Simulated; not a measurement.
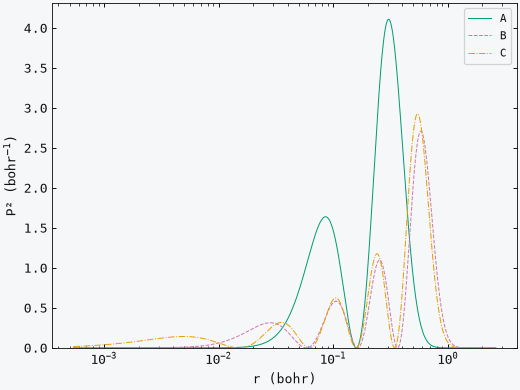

The neptunium ion Np³⁸⁺; electrons: [Xe] 6s1 (high spin). All numbers are computed, not measured: scalar-relativistic Kohn-Sham, PBE, spin-polarised, spherical densities, finite nucleus (the in-house radial solver).

```
Z 93
configuration [Xe] 6s1 5d0 6p0
relativity scalar-relativistic
functional pbe,pbe
spin polarised
nucleus finite rms 5.7436 fm
c 137.035999084
```

The plot shows the radial probability densities P² of 4d up, 5s up and 5p up.

**Which curve belongs to which orbital?**

A is 4d up; B is 5p up; C is 5s up. 4d up: outer maximum at 0.305 bohr, ⟨r⟩ = 0.318 bohr, 1 node, eigenvalue −2233 eV; 5s up: outer maximum at 0.545 bohr, ⟨r⟩ = 0.542 bohr, 4 nodes, eigenvalue −1510 eV; 5p up: outer maximum at 0.583 bohr, ⟨r⟩ = 0.577 bohr, 3 nodes, eigenvalue −1356 eV.

The run behind this took 0.25 s of wall time on one thread (processor not recorded).
